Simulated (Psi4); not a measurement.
# SiPH5O2 (SMILES O[SiH2]OP) at DSD-PBEP86/6-31G(d) (density fitting for correlation, spherical functions)

What is the vertical singlet–triplet gap of SiPH5O2 at DSD-PBEP86/6-31G* (density fitting for correlation, spherical functions)? 

The calculation is run with Psi4 1.11.

1 further run of the same task is left out (set aside as unsound or not needed).

**1. The molecule**

SiPH5O2 has 9 atoms, charge 0, and is taken as a singlet. As SMILES, `O[SiH2]OP`. Geometry: relaxed at PBE0-D4/def2-TZVP. This is one conformer, not always the lowest.

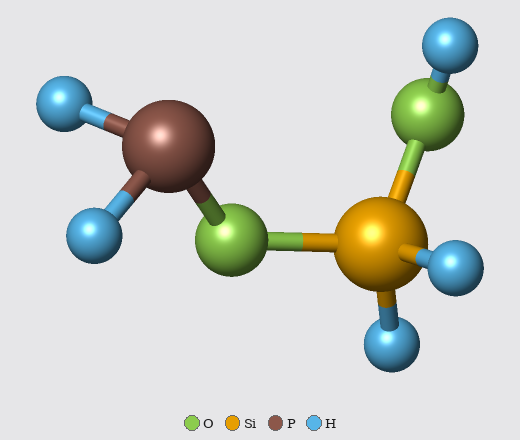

Viewed from a chosen angle; oxygen green, silicon amber, phosphorus brown, hydrogen blue.

**2. A single-point energy at DSD-PBEP86/6-31G(d) (density fitting for correlation, spherical functions)**

h5o2psi.xyz

```xyz
9
H5O2PSi
O     -0.307900     1.144300    -1.642900
Si     0.817700     0.562000    -0.606400
O      0.302400    -0.778100     0.201800
P     -0.942200    -0.834900     1.277600
H     -0.998700     1.706900    -1.290600
H      1.170600     1.605300     0.391300
H      1.964500     0.123500    -1.421100
H     -0.305900    -1.590900     2.302600
H     -1.612000    -1.984300     0.770600
```

run_ase.py

```python
import numpy as np
from ase.calculators.psi4 import Psi4
from ase.io import read

atoms = read('h5o2psi.xyz')
calc = Psi4(atoms=atoms, method='dsd-pbep86', basis='6-31G*', memory='2200MB', num_threads=1, charge=0, multiplicity=1, label='psi4-calc')
calc.psi4.set_options({'puream': True, 'e_convergence': 1e-09, 'd_convergence': 1e-08, 'scf_type': 'pk', 'dft_radial_points': 99, 'dft_spherical_points': 590, 'num_frozen_docc': 12})
atoms.calc = calc

print(f'energy: {atoms.get_potential_energy():.6f} eV')
```

Run with:

```console
$ python run_ase.py
```

psi4-calc.dat:

```text
[...]
  Running in c1 symmetry.
[...]
  Nuclear repulsion =  233.152845558399036
[...]
  Multiplicity = 1
[...]
  Nalpha       = 25
  Nbeta        = 25
[...]
    Number of basis functions: 74
[...]
   @RKS iter   1:  -782.98517321929046   -5.91344e-01   8.13586e-03 DIIS/ADIIS
[...]
   @RKS iter  11:  -783.13640525397636   -7.84439e-12   5.83741e-09 DIIS
[...]
    Orbital Energies [Eh]
    ---------------------
    Doubly Occupied:
       1A    -78.969181     2A    -67.879602     3A    -20.076050
       4A    -20.072106     5A     -7.203007     6A     -5.871283
       7A     -5.186789     8A     -5.184814     9A     -5.182314
      10A     -4.062451    11A     -4.061448    12A     -4.060515
      13A     -1.249900    14A     -1.228894    15A     -0.794400
      16A     -0.692258    17A     -0.607348    18A     -0.565970
      19A     -0.550864    20A     -0.521650    21A     -0.489426
      22A     -0.455767    23A     -0.432836    24A     -0.409971
      25A     -0.337148
[...]
  @RKS Final Energy:  -783.13640525397636
   => Energetics <=
    Nuclear Repulsion Energy =            233.1528455583990365
    One-Electron Energy =               -1547.4942124195581528
    Two-Electron Energy =                 549.1959292463898237
    DFT Exchange-Correlation Energy =     -17.9909676392071205
    Empirical Dispersion Energy =           0.0000000000000000
    VV10 Nonlocal Energy =                  0.0000000000000000
    Total Energy =                       -783.1364052539763634
[...]
 Multipole Moments:
 ------------------------------------------------------------------------------------
     Multipole            Electronic (a.u.)      Nuclear  (a.u.)        Total (a.u.)
 ------------------------------------------------------------------------------------
 L = 1.  Multiply by 2.5417464519 to convert [e a0] to [Debye]
 Dipole X            :         -1.6970505            1.3339041           -0.3631464
 Dipole Y            :         -0.5334828            0.8263463            0.2928635
 Dipole Z            :          1.0113017           -0.5023799            0.5089218
 Magnitude           :                                                    0.6903953
[...]
```

The script printed:

```text
energy: -21317.925135 eV
```

Run time: 8.4 s. Hardware: 1 thread of Intel Xeon 6975P-C (Granite Rapids), shared host; peak memory 1.2 GiB.

**3. The triplet, same level**

h5o2psi.xyz is that of step 2.

h5o2psi.py

```python
import psi4

psi4.set_memory('2200 MB')
psi4.set_num_threads(1)
psi4.core.set_output_file('run.log', False)

with open('h5o2psi.xyz') as f:
    atoms = ''.join(f.readlines()[2:])
mol = psi4.geometry('0 3\n' + atoms + 'symmetry c1\nno_reorient\nno_com')

psi4.set_options({
    'basis': '6-31G*',
    'reference': 'uks',
    'puream': True,
    'e_convergence': 1e-09,
    'd_convergence': 1e-08,
    'scf_type': 'pk',
    'dft_radial_points': 99,
    'dft_spherical_points': 590,
    'num_frozen_docc': 12,
    'maxiter': 100,
})

energy_value, wavefunction = psi4.energy("dsd-pbep86", molecule=mol, return_wfn=True)
print(f'total energy {energy_value:.8f} hartree = {energy_value * 27.211386:.5f} eV')
```

Run with:

```console
$ python h5o2psi.py
```

run.log:

```text
[...]
  Running in c1 symmetry.
[...]
  Nuclear repulsion =  233.152845558399036
[...]
  Multiplicity = 3
[...]
  Nalpha       = 26
  Nbeta        = 24
[...]
    Number of basis functions: 74
[...]
   @UKS iter   1:  -782.76580924792290   -3.71980e-01   8.78437e-03 DIIS/ADIIS
[...]
   @UKS iter  17:  -782.96411958249121   -5.25233e-11   9.42969e-09 DIIS
[...]
   @S^2 Observed:                2.007578641E+00
[...]
    Orbital Energies [Eh]
    ---------------------
    Alpha Occupied:
       1A    -79.013473     2A    -67.878991     3A    -20.085942
       4A    -20.069748     5A     -7.241735     6A     -5.870771
       7A     -5.231217     8A     -5.225484     9A     -5.222165
      10A     -4.062117    11A     -4.060948    12A     -4.059923
      13A     -1.271889    14A     -1.233012    15A     -0.829481
      16A     -0.699455    17A     -0.625137    18A     -0.597450
      19A     -0.566878    20A     -0.534901    21A     -0.494294
      22A     -0.459310    23A     -0.442618    24A     -0.424781
      25A     -0.410461    26A     -0.162005
    Alpha Virtual:
[...]
  @UKS Final Energy:  -782.96411958249121
   => Energetics <=
    Nuclear Repulsion Energy =            233.1528455583990365
    One-Electron Energy =               -1546.8542177374461062
    Two-Electron Energy =                 548.7219755982937386
    DFT Exchange-Correlation Energy =     -17.9847230017380042
    Empirical Dispersion Energy =           0.0000000000000000
    VV10 Nonlocal Energy =                  0.0000000000000000
    Total Energy =                       -782.9641195824912074
[...]
 Multipole Moments:
 ------------------------------------------------------------------------------------
     Multipole            Electronic (a.u.)      Nuclear  (a.u.)        Total (a.u.)
 ------------------------------------------------------------------------------------
 L = 1.  Multiply by 2.5417464519 to convert [e a0] to [Debye]
 Dipole X            :          4.4110271           -4.7445354           -0.3335083
 Dipole Y            :          4.0080816           -3.5250951            0.4829865
 Dipole Z            :          0.6418467           -0.1919962            0.4498506
 Magnitude           :                                                    0.7395061
[...]
```

On the terminal:

```text
total energy -783.24348364 hartree = -21313.14077 eV
```

Run time: 16 s. Hardware: 1 thread of Intel Xeon 6975P-C (Granite Rapids), shared host; peak memory 1.2 GiB.

**4. Outcome**

At DSD-PBEP86/6-31G* (density fitting for correlation, spherical functions), 12 core orbitals frozen:

| quantity | value |
| --- | --- |
| singlet: total energy | -783.41931 Eh |
| singlet: HOMO energy (SCF part's orbitals) | -9.17 eV |
| singlet: LUMO energy (SCF part's orbitals) | 2.16 eV |
| singlet: HOMO–LUMO gap (SCF part's orbitals) | 11.33 eV |
| triplet: total energy | -783.24348 Eh |
| triplet: HOMO energy (SCF part's orbitals) (highest over α and β) | -4.41 eV |
| triplet: LUMO energy (SCF part's orbitals) (lowest over α and β) | -2.15 eV |
| triplet: ⟨S²⟩ | 2.008 |
| vertical energy of the triplet above the singlet | 4.784 eV |

At this shape the triplet lies 4.78 eV (110 kcal/mol) above the singlet.
